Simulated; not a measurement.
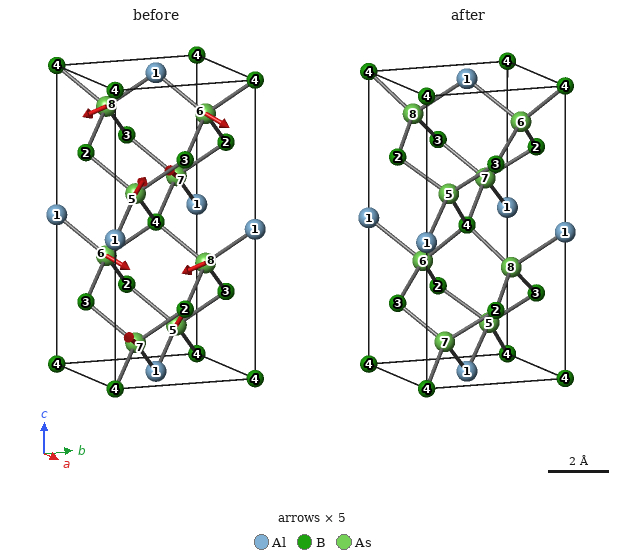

The structure of a crystal of AlB₃As₄ (a generated structure, set up in I-42m) (coarse preliminary run) before (left) and after (right) a relaxation, at one scale. The red arrows give the displacements (the part carried along by the change of the cell is left out), magnified 5 times.

The picture is a ball-and-stick view of the conventional cell (2 times the calculation's cell), seen slightly off an axis. Lengths and directions refer to the drawn axes.

Level of theory: DFT PBE, scalar-relativistic, plane waves, PAW.

Input
```yaml
crystal:
  lattice:
    - [-2.56023405, 2.56023405, 5.12046811]
    - [2.56023405, -2.56023405, 5.12046811]
    - [2.56023405, 2.56023405, -5.12046811]
  atoms:
    - { symbol: Al, position: [0.5, 0.5, 0.0] }
    - { symbol: B, position: [0.75, 0.25, 0.5] }
    - { symbol: B, position: [0.25, 0.75, 0.5] }
    - { symbol: B, position: [0.0, 0.0, 0.0] }
    - { symbol: As, position: [0.875, 0.375, 0.0] }
    - { symbol: As, position: [0.625, 0.625, 0.5] }
    - { symbol: As, position: [0.375, 0.875, 0.0] }
    - { symbol: As, position: [0.125, 0.125, 0.5] }
basis:
  ecutwfc: 420
kpoints:
  mp_grid: { grid: [6, 6, 6] }
hamiltonian:
  xc: pbe
scf:
  occupations: { method: gaussian, width: 0.1 }
  lower_state_search: "off"
output:
  forces: true
  stress: true
  eigenvalues: true
relax:
  adjacent_minimum: "off"
  f_tol: 0.04
  max_steps: 70
  cell: { stress_tol: 0.4 }
```

Command:
```bash
dft run input.yaml --threads 1 --pin off --max-ram 2560MiB --backend cpu --events-out ev --progress --plain --runs-dir out
```

Question: Summarise the run.

Answer: The largest moves relative to the cell, 0.20 Å, are those of As5, As6, As7 and As8. As6 goes along [3 3 −1]. Al and B stay in place. The drawn cell changes as follows: a = b 5.120 → 5.070 Å (−1.0 %), c 10.241 → 10.033 Å (−2.0 %); the volume changes by −3.9 %. Some distances before and after: As5–As7 3.621 → 3.232 Å, Al1–As5 2.217 → 2.381 Å, B4–As5 2.217 → 2.099 Å, B2–As5 2.217 → 2.148 Å. Bond angles that change, for instance: As5–B4–As7 109.5° → 100.7°, Al1–As8–B2 109.5° → 103.8°, B2–As8–B4 109.5° → 114.2°. The space group stays I-42m (No. 121). Over 3 accepted moves (4 points after the start) the energy falls by 189 meV per atom. The largest force component goes from 2.3 to 0.0079 eV/Å. The pressure goes from −0.23 to 0.01 GPa. The SCF was repeated once at an unchanged geometry on a basis and grid sized afresh for the cell, which shifted the energy by 0.3 meV per atom at most.

Cost: the PBE cell relaxation behind this (8 atoms in its input) took 28 s of wall time on one thread of AMD EPYC 9R45 (Zen 5), with a peak memory of 0.5 GiB. The host was shared, and the program was a development build.
